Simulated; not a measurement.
# As2Se: from a guess to a relaxed structure, part 2 of 4

Aim: relax a trial structure of As2Se and see where it ends.

DFT PBE, scalar-relativistic, plane waves, PAW. The steps go on from the part before.

## 3. Rough relaxation on the coarse mesh

input.yaml

```yaml
crystal:
  lattice:
    - [5.67686938, 0.0, 0.0]
    - [0.0, 5.67686938, 0.0]
    - [0.0, 0.0, 3.81792845]
  atoms:
    - { symbol: As, position: [0.3071, 0.3071, 0.0] }
    - { symbol: As, position: [0.1929, 0.8071, 0.5] }
    - { symbol: As, position: [0.6929, 0.6929, 0.0] }
    - { symbol: As, position: [0.8071, 0.1929, 0.5] }
    - { symbol: Se, position: [0.0, 0.0, 0.0] }
    - { symbol: Se, position: [0.5, 0.5, 0.5] }
basis:
  ecutwfc: 420
kpoints:
  mp_grid: { grid: [4, 4, 4] }
hamiltonian:
  xc: pbe
scf:
  occupations: { method: gaussian, width: 0.1 }
  lower_state_search: "off"
output:
  forces: true
  stress: true
  eigenvalues: true
relax:
  adjacent_minimum: "off"
  f_tol: 0.04
  max_steps: 70
  cell: { stress_tol: 0.4 }
```

Started as:

```bash
$ dft run input.yaml --threads 1 --pin off --max-ram 2560MiB --backend cpu --events-out ev --progress --plain --runs-dir out
```

Log:

```text
Warning: RAYON_NUM_THREADS=1 ignored (pool sized by the plan → 1); use --threads N
Engine: dft, x86_64-unknown-linux-gnu
Pseudopotentials: kind: paw
Pseudopotential: As, paw, valence charge 15, recommended cutoff 420 eV (normal), As.paw
Pseudopotential: Se, paw, valence charge 16, recommended cutoff 420 eV (normal), Se.paw
Functional definition: PBE
  parameter kappa = 0.804
  parameter beta = 0.06672455060314922
  exchange = pbe_x(kappa = kappa, mu = beta*pi^2/3)
  correlation = pbe_c(beta = beta)
Crystal: 6 atoms, lattice volume = 123.040 Å³
Basis set: ecut = 420 eV, 2433 PW (Γ), exchange–correlation on 80×80×54 points (8 copies of the dense FFT grid, shifted against one another)
Bands: 56, of which v1, the nominal top of the filled ones, is band 46 counted from 1 (45 counted from 0)
Symmetry: 16 space group operations
Space group: P42/mnm (ITA 136), of the structure as read, at distance tolerance 5.0e-5 Å
k-points: 18 of 64
Non-local potential: As, projectors of the file, l = 0: 2, l = 1: 2, l = 2: 3, l = 3: 1
Non-local potential: Se, projectors of the file, l = 0: 2, l = 1: 2, l = 2: 3, l = 3: 1
PAW form: soft (Blöchl's): semilocal exchange-correlation on the pseudo side does not see the compensation charge
PAW one-centre angular grid: As, 590 points (default); XC on 64 Gauss nodes
PAW one-centre angular grid: Se, 590 points (default); XC on 64 Gauss nodes
Initial density: superposition of atomic densities (neutral atoms: chi_scale 0, normalization atom), corrected by the library's trained network
Initial wavefunctions: pseudopotential atomic-orbital guess
Functional: x = pbe(κ = 0.804, μ = 0.2195149727645171), c = pbe(β = 0.06672455060314922)
SCF iter   1: F=—  HF=-30356.389420 eV  |F-HF|=—  |Δ(HF+E_count)|=         —  Δρ=6.52e-3  dr2=6.19e-2  ethr=1.77e-3  ⟨swp⟩=6.2  Hψ=3670  notcnv=0  defer=4
preconditioner: auto → Kerker (q_TF=auto, 2.599 Å⁻¹)  [metal: Δε(μ)=0.015 eV  Ē_g=10.350 eV  σ=0.100 eV  W_gap=0.08  n_scr=38 (ndim 8)  ℏωp=18.9 eV  f_vac=0.000  D(μ)=5.67/eV (n_scr^D=46)]
SCF iter   2: F=—  HF=-30356.377021 eV  |F-HF|=—  |Δ(HF+E_count)|=   1.24e-2  Δρ=4.05e-3  dr2=2.57e-2  ethr=6.73e-5  ⟨swp⟩=1.0  Hψ=1170  notcnv=0  defer=10
SCF iter   3: F=—  HF=-30356.369456 eV  |F-HF|=—  |Δ(HF+E_count)|=   7.56e-3  Δρ=5.52e-4  dr2=3.39e-4  ethr=2.79e-5  ⟨swp⟩=2.0  Hψ=1265  notcnv=0  defer=10
SCF iter   4: F=—  HF=-30356.369078 eV  |F-HF|=—  |Δ(HF+E_count)|=   3.78e-4  Δρ=3.80e-4  dr2=1.44e-4  ethr=3.68e-7  ⟨swp⟩=2.0  Hψ=1799  notcnv=0  defer=10
SCF iter   5: F=—  HF=-30356.369125 eV  |F-HF|=—  |Δ(HF+E_count)|=   4.63e-5  Δρ=8.52e-5  dr2=7.66e-6  ethr=1.57e-7  ⟨swp⟩=2.0  Hψ=1790  notcnv=0  defer=10
SCF iter   6: F=—  HF=-30356.369082 eV  |F-HF|=—  |Δ(HF+E_count)|=   4.28e-5  Δρ=2.28e-5  dr2=6.50e-7  ethr=8.33e-9  ⟨swp⟩=2.0  Hψ=1798  notcnv=0  defer=10
SCF iter   7: F=—  HF=-30356.369082 eV  |F-HF|=—  |Δ(HF+E_count)|=   4.47e-7  Δρ=6.75e-6  dr2=5.94e-8  ethr=1.09e-10  ⟨swp⟩=10.0  Hψ=4729  notcnv=0
SCF iter   8: F=-30356.369082 eV  HF=-30356.369082 eV  |F-HF|=1.37e-9  |Δ(HF+E_count)|=   1.98e-8  Δρ=3.12e-6  dr2=1.50e-8  ethr=6.46e-11  ⟨swp⟩=4.9  Hψ=3683  notcnv=0
SCF 1 converged in 8 iterations: F = -30356.369082 eV  dr2 = 1.50e-8
relax step   1: F+E_penalty+E_count = -30356.36908225 eV  Δ(F+E_penalty+E_count) = +0.000e0 eV  max|allowed force component| = 5.366e-1 eV/Å  Δτ_max = 0.0000 Å  P = +18.526 GPa  Ω = 123.040 Å³  (8 SCF iters, dr2 threshold 1.00e-7 eV, accepted)
Crystal: 6 atoms, lattice volume = 138.398 Å³
Basis set: ecut = 420 eV, 2697 PW (Γ), exchange–correlation on 80×80×54 points (8 copies of the dense FFT grid, shifted against one another)
Initial density: handed on by an earlier stage of this run
Initial wavefunctions: those handed on with the density
iter 1 solved again at ethr=1.75e-4 eV; its pass at ethr=3.10e-3 eV (dr2=1.61e-1 eV) is discarded
SCF iter   1: F=—  HF=-30357.672186 eV  |F-HF|=—  |Δ(HF+E_count)|=         —  Δρ=8.04e-3  dr2=1.61e-1  ethr=1.75e-4  ⟨swp⟩=1.3  Hψ=5413  notcnv=0
preconditioner: auto → Kerker (q_TF=auto, 2.549 Å⁻¹)  [metal: Δε(μ)=0.002 eV  Ē_g=9.673 eV  σ=0.100 eV  W_gap=0.01  n_scr=38 (ndim 8)  ℏωp=17.9 eV  f_vac=0.008  D(μ)=6.64/eV (n_scr^D=62)]
SCF iter   2: F=—  HF=-30357.651148 eV  |F-HF|=—  |Δ(HF+E_count)|=   2.10e-2  Δρ=5.18e-3  dr2=7.04e-2  ethr=1.75e-4  ⟨swp⟩=1.0  Hψ=1008  notcnv=0
SCF iter   3: F=—  HF=-30357.636882 eV  |F-HF|=—  |Δ(HF+E_count)|=   1.43e-2  Δρ=9.20e-4  dr2=1.20e-3  ethr=7.66e-5  ⟨swp⟩=2.1  Hψ=1400  notcnv=0
SCF iter   4: F=—  HF=-30357.636065 eV  |F-HF|=—  |Δ(HF+E_count)|=   8.16e-4  Δρ=6.05e-4  dr2=2.60e-4  ethr=1.30e-6  ⟨swp⟩=2.0  Hψ=1843  notcnv=0
SCF iter   5: F=—  HF=-30357.636134 eV  |F-HF|=—  |Δ(HF+E_count)|=   6.88e-5  Δρ=1.48e-4  dr2=5.48e-5  ethr=2.83e-7  ⟨swp⟩=2.0  Hψ=1845  notcnv=0
SCF iter   6: F=—  HF=-30357.636125 eV  |F-HF|=—  |Δ(HF+E_count)|=   9.39e-6  Δρ=5.65e-5  dr2=6.15e-6  ethr=5.96e-8  ⟨swp⟩=2.0  Hψ=1843  notcnv=0
SCF iter   7: F=—  HF=-30357.636126 eV  |F-HF|=—  |Δ(HF+E_count)|=   1.25e-6  Δρ=2.91e-5  dr2=1.90e-6  ethr=6.68e-9  ⟨swp⟩=2.0  Hψ=1845  notcnv=0
SCF iter   8: F=-30357.636127 eV  HF=-30357.636127 eV  |F-HF|=2.05e-8  |Δ(HF+E_count)|=   8.18e-7  Δρ=7.64e-6  dr2=1.47e-7  ethr=6.52e-10  ⟨swp⟩=6.8  Hψ=4250  notcnv=0
SCF 2 converged in 8 iterations: F = -30357.636127 eV  dr2 = 1.47e-7
relax step   2: F+E_penalty+E_count = -30357.63612678 eV  Δ(F+E_penalty+E_count) = -1.267e0 eV  max|allowed force component| = 1.065e-1 eV/Å  Δτ_max = 0.0197 Å  P = +7.196 GPa  Ω = 138.398 Å³  energy of the carried Pulay correction = -1.872e-3 eV  (8 SCF iters, dr2 threshold 6.00e-7 eV, accepted)
Crystal: 6 atoms, lattice volume = 149.124 Å³
Basis set: ecut = 420 eV, 2895 PW (Γ), exchange–correlation on 80×80×54 points (8 copies of the dense FFT grid, shifted against one another)
iter 1 solved again at ethr=1.23e-4 eV; its pass at ethr=3.10e-3 eV (dr2=1.13e-1 eV) is discarded
SCF iter   1: F=—  HF=-30358.049475 eV  |F-HF|=—  |Δ(HF+E_count)|=         —  Δρ=5.99e-3  dr2=1.13e-1  ethr=1.23e-4  ⟨swp⟩=1.3  Hψ=5400  notcnv=0
preconditioner: auto → LDOS  [metal: Δε(μ)=0.007 eV  Ē_g=9.268 eV  σ=0.100 eV  W_gap=0.04  n_scr=38 (ndim 8)  ℏωp=17.2 eV  f_vac=0.025  D(μ)=8.75/eV (n_scr^D=80)  β→1.0]
SCF iter   2: F=—  HF=-30358.024876 eV  |F-HF|=—  |Δ(HF+E_count)|=   2.46e-2  Δρ=2.83e-3  dr2=1.39e-2  ethr=1.23e-4  ⟨swp⟩=2.0  Hψ=1417  notcnv=0
SCF iter   3: F=—  HF=-30358.024706 eV  |F-HF|=—  |Δ(HF+E_count)|=   1.71e-4  Δρ=1.11e-3  dr2=3.93e-3  ethr=1.51e-5  ⟨swp⟩=2.1  Hψ=1818  notcnv=0
SCF iter   4: F=—  HF=-30358.024032 eV  |F-HF|=—  |Δ(HF+E_count)|=   6.74e-4  Δρ=4.93e-4  dr2=7.68e-4  ethr=4.27e-6  ⟨swp⟩=2.9  Hψ=1859  notcnv=0
SCF iter   5: F=—  HF=-30358.023890 eV  |F-HF|=—  |Δ(HF+E_count)|=   1.42e-4  Δρ=1.05e-4  dr2=3.38e-5  ethr=8.35e-7  ⟨swp⟩=2.6  Hψ=1563  notcnv=0
SCF iter   6: F=—  HF=-30358.023823 eV  |F-HF|=—  |Δ(HF+E_count)|=   6.68e-5  Δρ=2.19e-5  dr2=7.51e-7  ethr=3.67e-8  ⟨swp⟩=2.0  Hψ=1827  notcnv=0
SCF iter   7: F=-30358.023824 eV  HF=-30358.023824 eV  |F-HF|=2.29e-8  |Δ(HF+E_count)|=   8.14e-7  Δρ=5.96e-6  dr2=6.58e-8  ethr=6.52e-10  ⟨swp⟩=6.5  Hψ=4455  notcnv=0
SCF 3 converged in 7 iterations: F = -30358.023824 eV  dr2 = 6.58e-8
relax step   3: F+E_penalty+E_count = -30358.02382393 eV  Δ(F+E_penalty+E_count) = -3.877e-1 eV  max|allowed force component| = 1.766e-1 eV/Å  Δτ_max = 0.0201 Å  P = +2.174 GPa  Ω = 149.124 Å³  energy of the carried Pulay correction = -3.055e-3 eV  (7 SCF iters, dr2 threshold 6.00e-7 eV, accepted)
[... from here on, the SCF cycles and remarks between the steps are left out ...]
relax step   4: F+E_penalty+E_count = -30358.31360893 eV  Δ(F+E_penalty+E_count) = -2.898e-1 eV  max|allowed force component| = 3.951e-1 eV/Å  Δτ_max = 0.0525 Å  P = -0.112 GPa  Ω = 154.275 Å³  energy of the carried Pulay correction = -3.591e-3 eV  (6 SCF iters, dr2 threshold 6.00e-7 eV, accepted)
relax step   5: F+E_penalty+E_count = -30358.61042794 eV  Δ(F+E_penalty+E_count) = -2.968e-1 eV  max|allowed force component| = 4.240e-1 eV/Å  Δτ_max = 0.0757 Å  P = -1.489 GPa  Ω = 155.884 Å³  energy of the carried Pulay correction = -3.755e-3 eV  (6 SCF iters, dr2 threshold 6.00e-7 eV, accepted)
relax step   6: F+E_penalty+E_count = -30358.78076284 eV  Δ(F+E_penalty+E_count) = -1.703e-1 eV  max|allowed force component| = 1.427e-1 eV/Å  Δτ_max = 0.1100 Å  P = -0.879 GPa  Ω = 153.042 Å³  energy of the carried Pulay correction = -3.465e-3 eV  (5 SCF iters, dr2 threshold 6.00e-7 eV, accepted)
relax step   7: F+E_penalty+E_count = -30358.85154856 eV  Δ(F+E_penalty+E_count) = -7.079e-2 eV  max|allowed force component| = 3.711e-2 eV/Å  Δτ_max = 0.0333 Å  P = +0.703 GPa  Ω = 152.414 Å³  energy of the carried Pulay correction = -3.400e-3 eV  (5 SCF iters, dr2 threshold 6.00e-7 eV, accepted)
relax step   8: F+E_penalty+E_count = -30358.82056022 eV  Δ(F+E_penalty+E_count) = +3.099e-2 eV  max|allowed force component| = 1.753e-1 eV/Å  Δτ_max = 0.0283 Å  P = -1.785 GPa  Ω = 164.637 Å³  energy of the carried Pulay correction = -4.612e-3 eV  (6 SCF iters, dr2 threshold 6.00e-7 eV, rejected (line search))
relax step   9: F+E_penalty+E_count = -30358.86602670 eV  Δ(F+E_penalty+E_count) = -1.448e-2 eV  max|allowed force component| = 5.657e-3 eV/Å  Δτ_max = 0.0111 Å  P = -0.038 GPa  Ω = 156.150 Å³  energy of the carried Pulay correction = -3.782e-3 eV  (7 SCF iters, accepted)
relax step  10: F+E_penalty+E_count = -30358.92495052 eV  Δ(F+E_penalty+E_count) = -5.892e-2 eV  max|allowed force component| = 7.998e-3 eV/Å  Δτ_max = 0.0000 Å  P = +0.548 GPa  Ω = 156.150 Å³  stress off target by 1.25e0 GPa  SCF on the basis re-selected at this cell (its energy is not comparable with the rows above)  (6 SCF iters)
relax step  11: F+E_penalty+E_count = -30358.93040987 eV  Δ(F+E_penalty+E_count) = -5.459e-3 eV  max|allowed force component| = 8.237e-3 eV/Å  Δτ_max = 0.0069 Å  P = +0.153 GPa  Ω = 157.531 Å³  energy of the carried Pulay correction = -1.421e-4 eV  (4 SCF iters, dr2 threshold 6.00e-7 eV, accepted)
iter 1 solved again at ethr=3.70e-8 eV; its pass at ethr=3.10e-3 eV (dr2=3.40e-5 eV) is discarded
SCF iter   1: F=—  HF=-30358.930045 eV  |F-HF|=—  |Δ(HF+E_count)|=         —  Δρ=1.51e-4  dr2=8.27e-7  ethr=3.70e-8  ⟨swp⟩=3.0  Hψ=6378  notcnv=0
preconditioner: auto → LDOS  [insulator: Δε(μ)=0.153 eV  Ē_g=9.199 eV  σ=0.100 eV  W_gap=0.64  n_scr=38 (ndim 8)  ℏωp=16.7 eV  f_vac=0.063  D(μ)=3.01/eV (n_scr^D=18)  ε∞_Penn≈4.3  β→1.0]
SCF iter   2: F=—  HF=-30358.930541 eV  |F-HF|=—  |Δ(HF+E_count)|=   4.96e-4  Δρ=3.96e-6  dr2=4.40e-8  ethr=8.99e-10  ⟨swp⟩=2.8  Hψ=1851  notcnv=0
SCF iter   3: F=—  HF=-30358.930541 eV  |F-HF|=—  |Δ(HF+E_count)|=   1.44e-8  Δρ=2.53e-6  dr2=1.56e-8  ethr=4.17e-12  ⟨swp⟩=6.7  Hψ=4743  notcnv=0
SCF iter   4: F=—  HF=-30358.930541 eV  |F-HF|=—  |Δ(HF+E_count)|=   1.16e-8  Δρ=9.67e-7  dr2=1.98e-9  ethr=4.17e-12  ⟨swp⟩=2.7  Hψ=3893  notcnv=0
SCF iter   5: F=-30358.930541 eV  HF=-30358.930541 eV  |F-HF|=1.78e-10  |Δ(HF+E_count)|=  5.86e-10  Δρ=2.64e-7  dr2=1.03e-10  ethr=2.15e-12  ⟨swp⟩=4.0  Hψ=3396  notcnv=0
SCF 12 converged in 5 iterations: F = -30358.930541 eV  dr2 = 1.03e-10
relax step  12: F+E_penalty+E_count = -30358.93054088 eV  Δ(F+E_penalty+E_count) = -1.310e-4 eV  max|allowed force component| = 8.234e-3 eV/Å  Δτ_max = 0.0000 Å  P = +0.152 GPa  Ω = 157.531 Å³  stress off target by 3.34e-1 GPa  SCF on the basis re-selected at this cell (its energy is not comparable with the rows above)  (5 SCF iters)
basis re-selected at this cell: Δ(F+E_penalty+E_count) = -1.310e-4 eV, ΔP = -0.001 GPa vs the last step (what re-selecting the basis moved, of the pressure what is left beyond the Pulay correction that the steps carried, after the strain that the cell walked since its last selection, with what the two solves' SCF thresholds leave and, on support functions, any second-order correction that the steps lacked; it is no measure of the basis error at this ecutwfc). This SCF's stress stands 3.34e-1 GPa from its target on what of the cell is left free (relax.cell.stress_tol is 4.00e-1 GPa) and its largest allowed force component is 8.23e-3 eV/Å (relax.f_tol is 4.00e-2 eV/Å): within both
SCF converged after 5 iterations
Free energy (F): -30358.930541 eV
Harris-Foulkes:  -30358.930541 eV  (|F-HF|=1.78e-10)
Internal energy: -30358.915505 eV  (E = F + TS)
E sigma→0 (E₀):  -30358.923023 eV
Entropy (-TS):   -0.015036 eV (-2.506 meV/atom)
Fermi energy:    7.650930 eV
--- Per-component energies (eV) ---
  E_band       = -1902.930453
  E_kinetic    = 638.907440
  E_local      = -12989.467224  (includes V_loc(G=0)·N_el)
  E_nonlocal   = -3872.292046
  E_hartree    = 6728.854026
  E_xc         = -520.949529
  E_vxc        = -507.108789  (∫ρ·V_xc dr)
  E_paw        = -11160.698186  (= ΣΔE_a)
  E_vpaw       = 1369.323482  (= ΣTr[D̂ρ^β])
  E_aug_tail   = -0.001201  (compensation charges beyond the density's cutoff)
  E_ewald      = -9183.268784
  E_smearing   = -0.015036  (= −TS)
  E_closure    = -0.000000  (closes the sum)
  Σ components = -30358.930541   (vs F -30358.930541, Δ=0.00e0)
--- Forces (eV/Å), atoms counted from 1 ---
  atom   1  As    -0.00823420    -0.00823420     0.00000000
  atom   2  As     0.00823420    -0.00823420    -0.00000000
  atom   3  As     0.00823420     0.00823420    -0.00000000
  atom   4  As    -0.00823420     0.00823420     0.00000000
  atom   5  Se     0.00000000     0.00000000     0.00000000
  atom   6  Se     0.00000000     0.00000000    -0.00000000
  max |Σ_I F_I| component: 3.47e-18 eV/Å
--- Stress (GPa, compression-positive) ---
        0.061158       0.000000       0.000000
        0.000000       0.061158      -0.000000
        0.000000      -0.000000       0.334178
  P = ⅓ Tr σ = 0.1522 GPa (1.522 kbar)
--- Band table (eV; the first three rows and the last of 18) ---
  k-point 0: bands = ["-41.0728", "-41.0728", "-41.0473", "-41.0473", "-41.0366", "-41.0366", "-40.9595", "-40.9595", "-40.9591", "-40.9591", "-28.3478", "-28.3466", "-28.3321", "-28.3299", "-28.3050", "-28.3050", "-28.2986", "-28.2986", "-28.2782", "-28.2782", "-28.2766", "-28.2761", "-28.2761", "-28.2749", "-28.2696", "-28.2695", "-28.2525", "-28.2519", "-28.2403", "-28.2403", "-7.5905", "-6.6414", "-2.5355", "-2.1632", "-2.1632", "-1.4727", "1.4229", "2.4043", "3.6277", "3.6277", "4.7710", "5.2487", "5.4313", "6.0990", "6.0990", "7.1000", "7.1000", "7.9658", "7.9658", "8.9544", "11.4884", "11.6707", "12.9583", "12.9583", "13.0652", "13.8679"]
  k-point 1: bands = ["-41.0728", "-41.0728", "-41.0473", "-41.0473", "-41.0366", "-41.0366", "-40.9595", "-40.9595", "-40.9591", "-40.9591", "-28.3476", "-28.3467", "-28.3318", "-28.3302", "-28.3050", "-28.3050", "-28.2984", "-28.2984", "-28.2783", "-28.2783", "-28.2764", "-28.2760", "-28.2760", "-28.2752", "-28.2695", "-28.2695", "-28.2524", "-28.2520", "-28.2403", "-28.2403", "-7.2369", "-6.3673", "-3.7363", "-2.8078", "-2.0122", "-2.0122", "2.9523", "3.6373", "3.7541", "3.7541", "4.4179", "4.4179", "5.6758", "5.7742", "5.7903", "7.0838", "7.0838", "8.1786", "9.6563", "9.6563", "9.8506", "10.1736", "13.0261", "13.0261", "13.8984", "14.5963"]
  k-point 2: bands = ["-41.0728", "-41.0728", "-41.0473", "-41.0473", "-41.0366", "-41.0366", "-40.9595", "-40.9595", "-40.9591", "-40.9591", "-28.3471", "-28.3471", "-28.3310", "-28.3310", "-28.3051", "-28.3051", "-28.2982", "-28.2982", "-28.2783", "-28.2783", "-28.2760", "-28.2760", "-28.2758", "-28.2758", "-28.2694", "-28.2694", "-28.2522", "-28.2522", "-28.2403", "-28.2403", "-6.3813", "-6.3813", "-4.3096", "-4.3096", "-1.8388", "-1.8388", "3.1782", "3.1782", "4.1300", "4.1300", "4.5931", "4.5931", "6.1288", "6.1288", "6.8054", "6.8054", "7.4800", "7.4800", "8.6564", "8.6564", "11.7346", "11.7346", "12.6596", "12.6596", "12.8384", "12.8384"]
  k-point 17: bands = ["-41.0728", "-41.0728", "-41.0473", "-41.0473", "-41.0366", "-41.0366", "-40.9595", "-40.9595", "-40.9591", "-40.9591", "-28.3471", "-28.3471", "-28.3310", "-28.3310", "-28.3051", "-28.3051", "-28.2982", "-28.2982", "-28.2784", "-28.2784", "-28.2761", "-28.2761", "-28.2758", "-28.2758", "-28.2693", "-28.2693", "-28.2521", "-28.2521", "-28.2404", "-28.2404", "-6.2913", "-6.2913", "-4.3734", "-4.3734", "-2.0308", "-2.0308", "2.6491", "2.6491", "4.3397", "4.3397", "4.7574", "4.7574", "6.2994", "6.2994", "7.7042", "7.7042", "8.4084", "8.4084", "8.6807", "8.6807", "11.3949", "11.3949", "12.7142", "12.7142", "13.5635", "13.5635"]
--- Relaxed structure (10 steps of the walk, 9 accepted, 2 SCFs on fresh bases) ---
  F+E_penalty+E_count = -30358.93054088 eV   max|allowed force component| = 8.234e-3 eV/Å   (the final SCF, on the basis selected at the relaxed cell)
  cell:  # Å, volume = 157.5314 Å³
    - [5.820622756269614, 7.197822310502314e-34, -1.6487896767815856e-34]
    - [2.9179838552537418e-33, 5.820622756269616, 3.2973024363052654e-34]
    - [-1.884936246413161e-33, 2.2175716820569483e-34, 4.649734587413907]
  atoms:
    - { symbol: As, position: [0.34319939171373204, 0.3431993917137319, 3.840833498377437e-35] }
    - { symbol: As, position: [0.15680060828626793, 0.8431993917137319, 0.4999999999999999] }
    - { symbol: As, position: [0.6568006082862679, 0.6568006082862676, 8.738932015058853e-34] }
    - { symbol: As, position: [0.8431993917137323, 0.1568006082862679, 0.4999999999999999] }
    - { symbol: Se, position: [9.167324593137683e-19, -5.602253918028583e-19, -6.4703192509432415e-34] }
    - { symbol: Se, position: [0.5, 0.4999999999999999, 0.4999999999999999] }
```

Wall time 4 min (1 thread of Intel Xeon at 2.50GHz (Skylake/Cascade Lake), shared host); peak memory 0.49 GiB.

Relaxation path:

```csv
step,energy from step 1 (eV/cell),largest force component (eV/Å),pressure (GPa),volume (Å³)
1,0.0000,0.5366,18.53,123.04
2,-1.2670,0.1065,7.20,138.40
3,-1.6547,0.1766,2.17,149.12
4,-1.9445,0.3951,-0.11,154.27
5,-2.2413,0.4240,-1.49,155.88
6,-2.4117,0.1427,-0.88,153.04
7,-2.4825,0.0371,0.70,152.41
8,-2.4515,0.1753,-1.78,164.64
9,-2.4969,0.0057,-0.04,156.15
10,-2.5559,0.0080,0.55,156.15
11,-2.5613,0.0082,0.15,157.53
12,-2.5615,0.0082,0.15,157.53
```

Step 1 is the start. Steps 10, 12 each repeat the geometry before them on a plane-wave basis chosen anew, so the energy can jump there without any move. Step 8 was tried and not accepted.

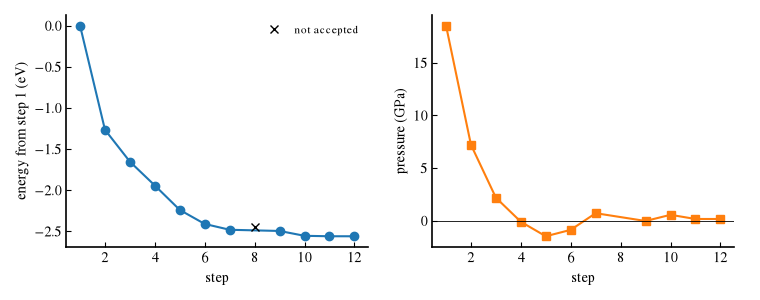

Energy and pressure along the relaxation.

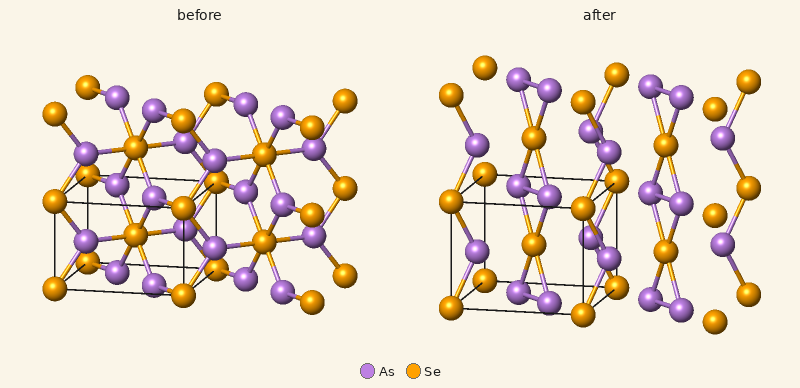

Before and after, at one scale.

|  | before | after | change |
| --- | --- | --- | --- |
| a (Å) | 5.677 | 5.821 | +2.5 % |
| b (Å) | 5.677 | 5.821 | +2.5 % |
| c (Å) | 3.818 | 4.650 | +21.8 % |
| volume (Å³/atom) | 20.51 | 26.26 | +28.0 % |
| shortest distance (Å) | 2.458 | 2.581 | +5.0 % |
| space group (0.01 Å) | P4_2/mnm | P4_2/mnm | same |

The run keeps the 16 symmetry operations of the start, so it could not have lowered the symmetry.

(Part 2 of 4 ends here.)
